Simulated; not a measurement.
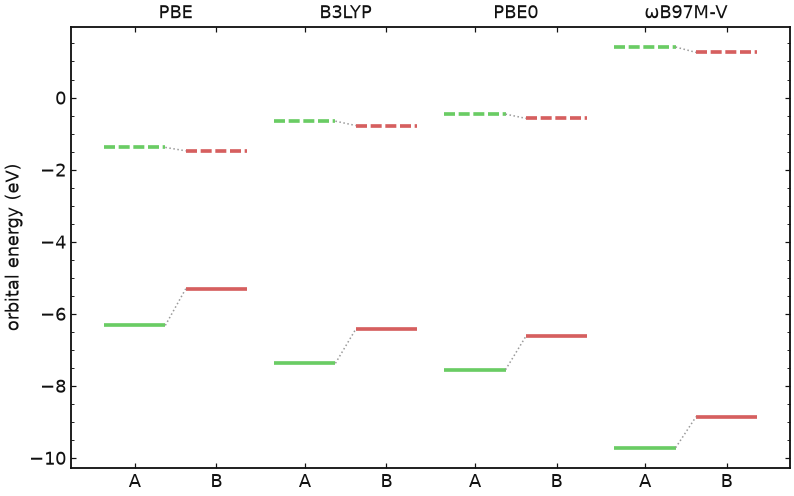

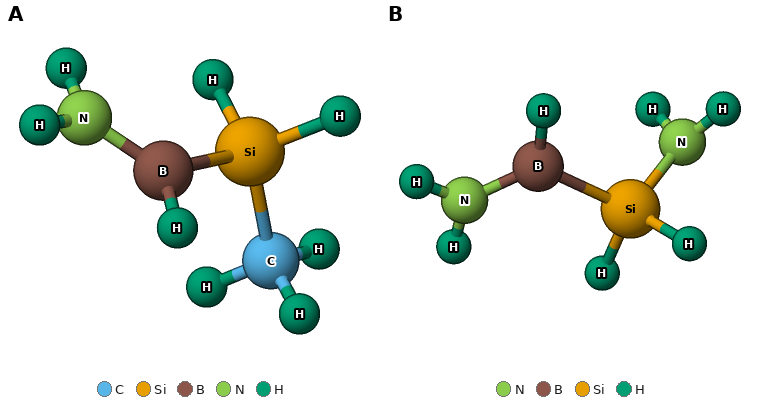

One change: A, CH₈BNSi (SMILES C[SiH2]BN), becomes B, BSiN₂H₇ (SMILES NB[SiH2]N). CH₃ on Si is replaced by NH₂. HOMO (solid) and LUMO (dashed) computed in def2-TZVPP at PBE0-D4/def2-TZVP geometries, both minima by their frequencies, gas phase. Empty levels above zero depend strongly on the basis.

What does the change do to HOMO and LUMO?

Answer. PBE: the HOMO rises by 1.02 eV, the LUMO falls by 0.10 eV, and the separation goes from 4.94 to 3.83 eV. B3LYP: the HOMO rises by 0.95 eV, the LUMO falls by 0.12 eV, and the separation goes from 6.72 to 5.65 eV. PBE0: the HOMO rises by 0.93 eV, the LUMO falls by 0.12 eV, and the separation goes from 7.10 to 6.05 eV. ωB97M-V: the HOMO rises by 0.86 eV, the LUMO falls by 0.15 eV, and the separation goes from 11.12 to 10.11 eV.

Do the functionals agree on the effect?

Answer. They agree on the direction for both levels; the HOMO shift lies between 0.86 and 1.02 eV and the LUMO shift between −0.15 and −0.10 eV, while the separations themselves differ by up to 6.3 eV between functionals.

Caveats: one conformer of each flexible molecule.
